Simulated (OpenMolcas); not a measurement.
## A ladder of methods for C2H5InO (SMILES C[C](=O)[InH2])

The species is C2H5InO (9 atoms), meant as a singlet with charge 0. As SMILES, `C[C](=O)[InH2]`. Geometry: relaxed at PBE0-D4/def2-TZVP.

```xyz
9

C     0.3444    1.1880   -0.8391
C     0.6070   -0.0871   -0.0962
O     1.7058   -0.5903   -0.0516
In   -0.8478   -1.3048    1.0388
H     1.2553    1.5655   -1.3098
H    -0.4272    1.0111   -1.5951
H    -0.0587    1.9316   -0.1443
H    -1.5998   -2.6447    0.2546
H    -0.9789   -1.0694    2.7426
```

Quantity: the HOMO–LUMO gap, in eV. The values are calculated.

| level | kind | program | value (eV) | CPU time |
| --- | --- | --- | --- | --- |
| HF/def2-SVP (core potential) | Hartree–Fock | OpenMolcas | 10.02 | 8.4 s |
| PBE/def2-SVP (core potential) | GGA | OpenMolcas | 2.59 | 38 s |
| M06-L/def2-SVP (core potential) | meta-GGA | OpenMolcas | 3.08 | 45 s |
| TPSS/def2-SVP (core potential) | meta-GGA | OpenMolcas | 2.81 | 47 s |
| r2SCAN/def2-SVP (core potential) | meta-GGA | OpenMolcas | 3.05 | 45 s |
| B3LYP/def2-SVP (core potential) | global hybrid | OpenMolcas | 4.01 | 38 s |
| BHLYP/def2-SVP (core potential) | global hybrid | OpenMolcas | 6.27 | 30 s |
| M06-2X/def2-SVP (core potential) | hybrid meta-GGA | OpenMolcas | 6.08 | 41 s |

The values span 2.59 to 10.02 eV. Orbital gaps aren't excitation energies; they tend to grow with the share of exact exchange. CPU times are rough (shared hosts): they show what a rung costs within a factor of a few.

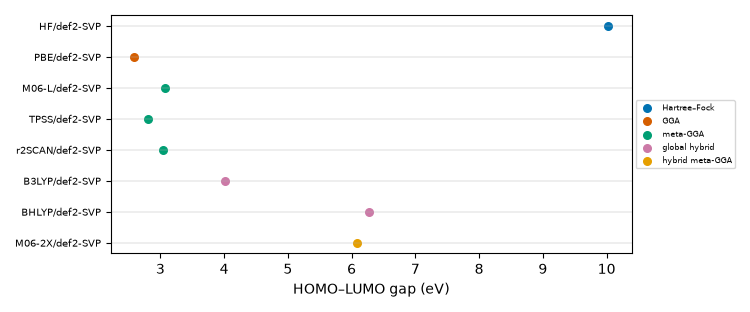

The values of the table, level by level.

Hardware for the timed runs behind this: one thread of Intel Xeon 6975P-C (Granite Rapids). The machines were shared with other jobs.
